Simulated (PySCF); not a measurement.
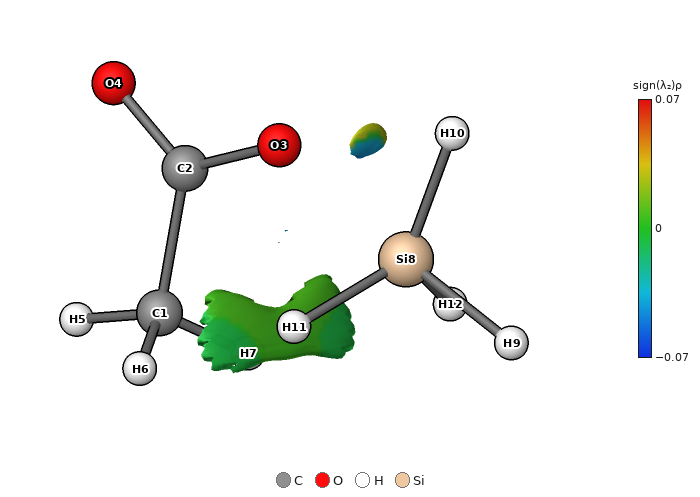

C2H7O2Si, charge −1, SMILES `CC(=O)[O-].[SiH4]`. Non-covalent interaction surfaces between the fragments (reduced density gradient s = 0.5, coloured by sign(λ₂)ρ in a.u.; trimmed to the region between the fragments where ρ is under 0.1 a.u.). Fragment A: H3C2O2(−1) (atoms 1–7); fragment B: SiH4.

Level of theory: CAM-B3LYP/aug-cc-pVDZ (PySCF), at a geometry from GFN2-xTB.

Coordinates in Å:

```
C1      -1.1599   -1.3508    0.0006
C2      -1.1152    0.1876    0.0000
O3       0.0285    0.7354    0.0008
O4      -2.1764    0.8056   -0.0009
H5      -2.1925   -1.6937   -0.0016
H6      -0.6408   -1.7185    0.8795
H7      -0.6367   -1.7194   -0.8806
Si8      1.8394    0.0112   -0.0005
H9       3.3239   -0.4780   -0.0022
H10      2.1828    1.4331    0.0019
H11      1.5195   -0.6637    1.2768
H12      1.5253   -0.6650   -1.2690
```

### Interpret the surfaces between the fragments.

Bond critical points between the fragments: O3···Si8, strong, partly covalent contact, 1.95 Å, ρ = 0.062 a.u. It appears blue (attractive, sign(λ₂)ρ well below zero). The pose is a local one from a semi-empirical search, not shown to be the most stable. With a charged fragment, long-range electrostatics, which these surfaces don't show, weighs heavily in the interaction energy.

### How strongly are they bound?

The counterpoise-corrected interaction energy of the frozen fragments is −23.3 kcal/mol without dispersion correction and −25.2 kcal/mol with D3(BJ). The pair geometry is semi-empirical, not a minimum at this level.

The PySCF run behind this (12 atoms in its input) took 86 s of wall time on one thread of Intel Xeon at 2.7 GHz. The host was shared, so the time is rough.
